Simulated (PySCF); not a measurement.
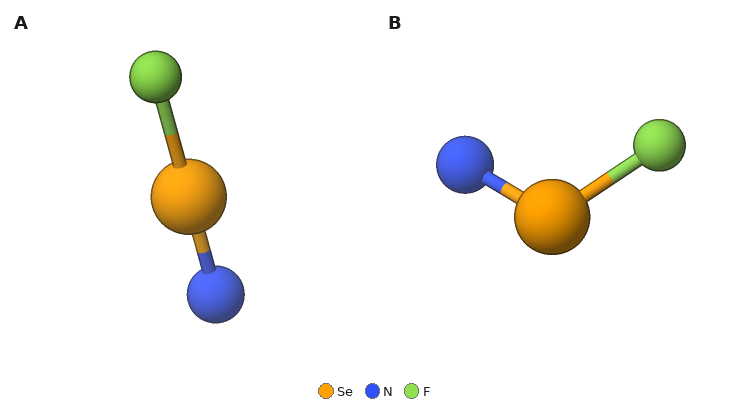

Stationary points of one species (charge 0), found from the start shapes bent, linear. Spin states: A singlet, B singlet. Method: RKS-based PBE0, Se def2-TZVP, N def2-TZVP, F def2-TZVP; non-relativistic; density fitting (PySCF 2.14.0).

Question: Which are minima, and which are saddle points?

Answer: A (C∞v): a saddle point with 2 imaginary frequencies. B (Cs): a minimum.

Give the electronic energies above the lowest point found, and say which start shapes lead to each (saddle points were followed downhill).

```json
{"panel": "A", "energy (kJ/mol)": "139.8", "reached from": "linear"}
{"panel": "B", "energy (kJ/mol)": "0.0", "reached from": "bent, linear"}
```

Of two of the runs behind this (PySCF; inputs of 3 atoms), the shorter needed 16 s of wall time and the longer 19 s, on 4 threads (processor not recorded).
